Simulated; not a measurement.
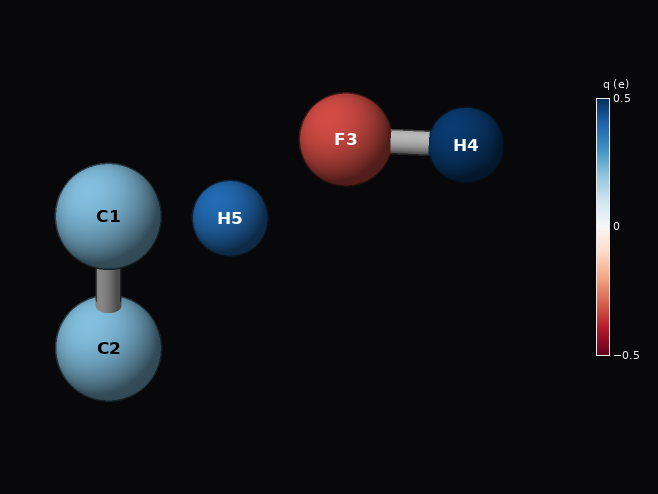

Atoms are coloured by their Mulliken charges. The species has charge +1 and is a spin singlet. The computed structure is the end point of a PBE0-D4/def2-TZVP optimisation. No frequency run is at hand to confirm it as a minimum. Method: RKS PBE0-D4/def2-TZVP.

Question: Which atom carries the highest charge (most positive or least negative)?

Answer: H4 (0.48 e).

Question: And the lowest?

Answer: F3 (−0.33 e).

Give the Mulliken charges atom by atom.

| atom | value (e) |
| --- | --- |
| C1 | 0.22 |
| C2 | 0.22 |
| F3 | −0.33 |
| H4 | 0.48 |
| H5 | 0.40 |

Mulliken values depend strongly on the basis set and can even reverse the polarity of a bond.

Timing: the PBE0-D4/def2-TZVP run behind this (5 atoms in its input) took 9.5 s on 2 threads of Arm Neoverse V1. The host was shared with other jobs. The program was a development build.
